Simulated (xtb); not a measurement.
**GaH5O (Ga(H2O)H3): GFN1-xTB**

What is the vertical ionisation energy of GaH5O (Ga(H2O)H3) at GFN1-xTB? 

The results are computed with xtb 6.7.1.

9 further runs of the same task are left out: 9 set aside as unsound or not needed.

**1. The system as given**

The species is GaH5O (7 atoms), meant as a singlet with charge 0. As SMILES, `[H][Ga]([H])([H])<-[OH2]`. The shape comes from GFN2-xTB, which is rough for such elements, and wasn't checked as a minimum.

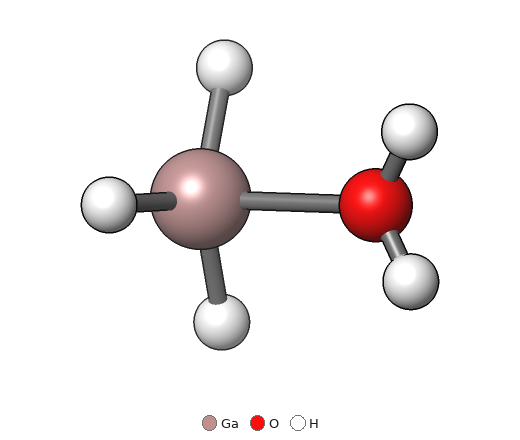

The structure, seen from a chosen angle (gallium pink, oxygen red, hydrogen white).

**2. Energy and forces at GFN1-xTB**

File detailed.inp:

```
$chrg 0
$spin 0
$end
```

File input.xyz:

```xyz
7

Ga     0.047560    -0.087380    -0.972750
O      0.001520    -0.008100     1.138710
H     -0.779060    -0.224860     1.664940
H      0.578250     0.583140     1.639190
H      1.591030    -0.048830    -1.083410
H     -0.733360     1.218160    -1.282850
H     -0.705940    -1.432130    -1.103840
```

Launch:

```
xtb input.xyz -I detailed.inp --json --gfn 1 --grad --parallel 1 > out.txt
```

Standard output:

```text
* xtb version 6.7.1
[...]
          :  # basis functions                  24          :
[...]
          :  # electrons                        14          :
[...]
          :  Hamiltonian                  GFN1-xTB          :
[...]
          :  net charge                          0          :
          :  unpaired electrons                  0          :
[...]
   *** convergence criteria satisfied after 9 iterations ***
[...]
         ::                     SUMMARY                     ::
         :::::::::::::::::::::::::::::::::::::::::::::::::::::
         :: total energy              -8.730370588513 Eh    ::
         :: gradient norm              0.019238163951 Eh/a0 ::
         :: HOMO-LUMO gap              5.701037010885 eV    ::
         ::.................................................::
         :: SCC energy                -8.783457247236 Eh    ::
         :: -> electrostatic           0.045528999536 Eh    ::
         :: repulsion energy           0.054253670320 Eh    ::
         :: dispersion energy         -0.001167011598 Eh    ::
         :: halogen bond corr.         0.000000000000 Eh    ::
         :: add. restraining           0.000000000000 Eh    ::
         :: total charge               0.000000000000 e     ::
         :::::::::::::::::::::::::::::::::::::::::::::::::::::
[...]
         7        2.0000           -0.4194912             -11.4149 (HOMO)
         8                         -0.2099819              -5.7139 (LUMO)
[...]
     #   Z sym  total        # sym  WBO       # sym  WBO       # sym  WBO
 ---------------------------------------------------------------------------
     1  31 Ga   3.080 --     7 H    0.902     5 H    0.901     6 H    0.901
                             2 O    0.369
     2   8 O    2.094 --     3 H    0.854     4 H    0.854     1 Ga   0.369
     3   1 H    0.866 --     2 O    0.854
     4   1 H    0.866 --     2 O    0.854
     5   1 H    0.980 --     1 Ga   0.901
     6   1 H    0.979 --     1 Ga   0.901
     7   1 H    0.980 --     1 Ga   0.902
 ---------------------------------------------------------------------------
[...]
          | TOTAL ENERGY               -8.730370588513 Eh   |
          | GRADIENT NORM               0.019238163951 Eh/α |
          | HOMO-LUMO GAP               5.701037010885 eV   |
           -------------------------------------------------
[...]
```

Standard error:

```text
normal termination of xtb
```

It took 0.035 s on 1 thread of Intel Xeon Platinum 8488C (Sapphire Rapids), shared host.

**3. The doublet cation**

File xtb.inp:

```
$chrg 1
$spin 1
$end
```

File start.xyz:

```xyz
7
Ga(H2O)H3
Ga     0.04756000    -0.08738000    -0.97275000
O      0.00152000    -0.00810000     1.13871000
H     -0.77906000    -0.22486000     1.66494000
H      0.57825000     0.58314000     1.63919000
H      1.59103000    -0.04883000    -1.08341000
H     -0.73336000     1.21816000    -1.28285000
H     -0.70594000    -1.43213000    -1.10384000
```

Launch:

```
xtb -I xtb.inp --gfn 1 --grad -- start.xyz > out.txt 2> xtb.err
```

Standard output:

```text
* xtb version 6.7.1
[...]
          :  # basis functions                  24          :
[...]
          :  # electrons                        13          :
[...]
          :  Hamiltonian                  GFN1-xTB          :
[...]
          :  net charge                          1          :
          :  unpaired electrons                  1          :
[...]
   *** convergence criteria satisfied after 20 iterations ***
[...]
         ::                     SUMMARY                     ::
         :::::::::::::::::::::::::::::::::::::::::::::::::::::
         :: total energy              -8.196154125525 Eh    ::
         :: gradient norm              0.013731058902 Eh/a0 ::
         :: HOMO-LUMO gap              7.280809270700 eV    ::
         ::.................................................::
         :: SCC energy                -8.249240784248 Eh    ::
         :: -> electrostatic           0.129419012782 Eh    ::
         :: repulsion energy           0.054253670320 Eh    ::
         :: dispersion energy         -0.001167011598 Eh    ::
         :: halogen bond corr.         0.000000000000 Eh    ::
         :: add. restraining           0.000000000000 Eh    ::
         :: total charge               1.000000000000 e     ::
         :::::::::::::::::::::::::::::::::::::::::::::::::::::
[...]
         7        1.4520           -0.6521894             -17.7470 (HOMO)
         8                         -0.3846246             -10.4662 (LUMO)
[...]
     #   Z sym  total        # sym  WBO       # sym  WBO       # sym  WBO
 ---------------------------------------------------------------------------
     1  31 Ga   2.499 --     7 H    0.680     5 H    0.678     6 H    0.665
                             2 O    0.464
     2   8 O    2.115 --     4 H    0.815     3 H    0.814     1 Ga   0.464
     3   1 H    0.825 --     2 O    0.814
     4   1 H    0.826 --     2 O    0.815
     5   1 H    0.727 --     1 Ga   0.678
     6   1 H    0.716 --     1 Ga   0.665
     7   1 H    0.729 --     1 Ga   0.680
 ---------------------------------------------------------------------------
[...]
          | TOTAL ENERGY               -8.196154125525 Eh   |
          | GRADIENT NORM               0.013731058902 Eh/α |
          | HOMO-LUMO GAP               7.280809270700 eV   |
           -------------------------------------------------
[...]
```

Standard error:

```text
normal termination of xtb
```

It took 0.035 s on 1 thread of Intel Xeon Platinum 8488C (Sapphire Rapids), shared host.

**4. Outcome**

Level: GFN1-xTB.

| quantity | value |
| --- | --- |
| singlet GaH5O: total energy | -8.73037 Eh |
| singlet GaH5O: dipole moment | 5.90 D |
| singlet GaH5O: HOMO energy | -11.41 eV |
| singlet GaH5O: LUMO energy | -5.71 eV |
| singlet GaH5O: HOMO–LUMO gap | 5.70 eV |
| singlet GaH5O: dispersion energy | -3.06 kJ/mol |
| singlet GaH5O: largest force on an atom | 0.710 eV/Å |
| doublet cation: total energy | -8.19615 Eh |
| doublet cation: HOMO energy (partly filled) | -17.75 eV |
| doublet cation: LUMO energy | -10.47 eV |
| doublet cation: dispersion energy | -3.06 kJ/mol |
| doublet cation: largest force on an atom | 0.376 eV/Å |
| vertical ionisation energy (to the doublet cation) | 14.537 eV |

**Reading.** Removing an electron at fixed nuclei costs 14.54 eV (335 kcal/mol). The largest force (singlet GaH5O) is 0.71 eV/Å: the shape isn't a stationary point for this species at this level. xTB total energies overstate such differences by several eV unless an empirical shift is taken off; none is applied here. Mulliken charges (doublet cation) run from -0.56 on O2 to +0.59 on Ga1.
